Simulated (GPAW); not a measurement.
# Diamond: crystal density minus free atoms

C, cubic, space group Fd3̄m (No. 227), a = 3.567 Å. The map shows the electron density less that of free, spherical, neutral atoms set at the same places, in a plane through a C atom and its nearest neighbour. It comes from a PBE density from GPAW (a 900 eV cutoff and 17 × 17 × 17 k-points). Red marks more electrons than in the free atoms, blue fewer; grey discs hide the 0.59 Å about each nucleus in or near the plane.

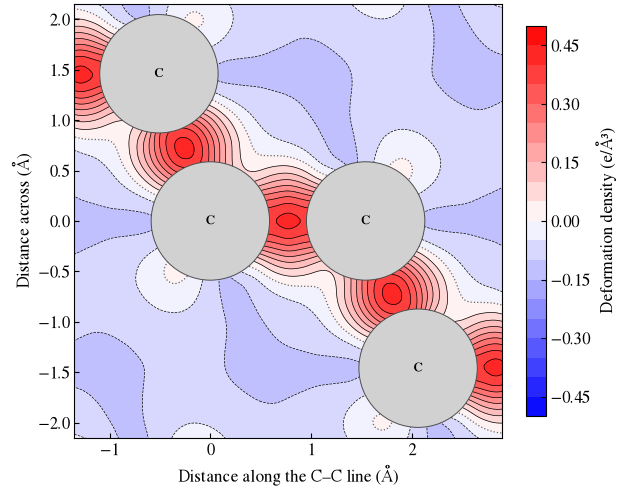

**Does electron density gather or thin out halfway between the two atoms?** It gathers: the map stands at 0.455 e/Å³ there.

**How far apart are the two atoms?** 1.54 Å, read along the horizontal axis.

**By how much does the density change from one colour step to the next?** By 0.05 e/Å³.

This pile-up between the nuclei is the sign of a covalent bond.

Values given without a source come from calculations.

Measured cost: 7.6 s on 4 MPI ranks of Arm Neoverse V2, shared host (GPAW, SCF and density, PBE, C, 2 atoms, k-mesh 17×17×17, cutoff 900 eV).
